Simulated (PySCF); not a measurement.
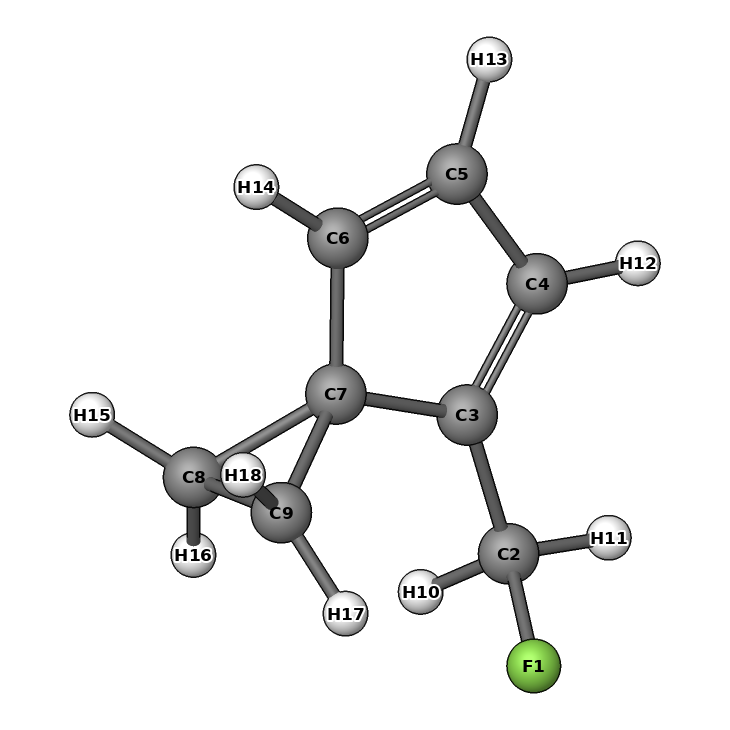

The questions are on ESP-fitted charges. Computed geometry: PBE0-D3(BJ)/def2-SVP optimisation. No frequency run is at hand to confirm it as a minimum. Level of theory: PBE0/pcSseg-1 in acetonitrile (IEF-PCM) (PySCF 2.14.0).

Q: Which atom carries the highest charge (most positive or least negative)?

A: C7 (0.42 e).

Q: And the lowest?

A: C6 (−0.48 e).

List the ESP-fitted charges.

```
atom  value (e)
  F1      −0.24
  C2       0.04
  C3      −0.20
  C4      −0.17
  C5      −0.18
  C6      −0.48
  C7       0.42
  C8      −0.38
  C9      −0.25
 H10       0.10
 H11       0.12
 H12       0.17
 H13       0.18
 H14       0.25
 H15       0.17
 H16       0.18
 H17       0.13
 H18       0.14
```

Timing: the PBE0/pcSseg-1 NMR shielding run behind this (18 atoms in its input) took 58 s of wall time on one thread (processor not recorded).
